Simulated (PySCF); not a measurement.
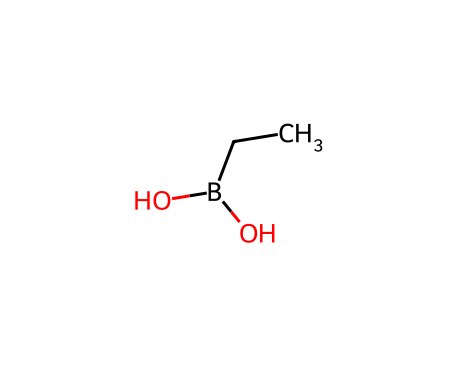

Structural formula above. The geometry was computed by an optimisation with PBE0-D3(BJ)/def2-SVP. No frequency run is at hand to confirm it as a minimum.

What does the molecule look like in three dimensions?

The molecule is C2H7BO2. Its SMILES string is `CCB(O)O`. It has no ring. The point group is C1. Coordination: 2 C tetrahedral; 1 B trigonal planar; 2 O bent.

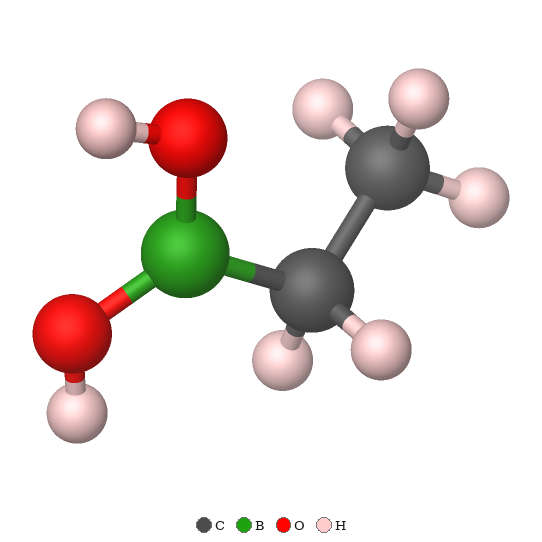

Time and hardware: the PBE0-D3(BJ)/def2-SVP geometry optimisation behind this (12 atoms in its input) took 26 s of wall time on one thread (processor not recorded).
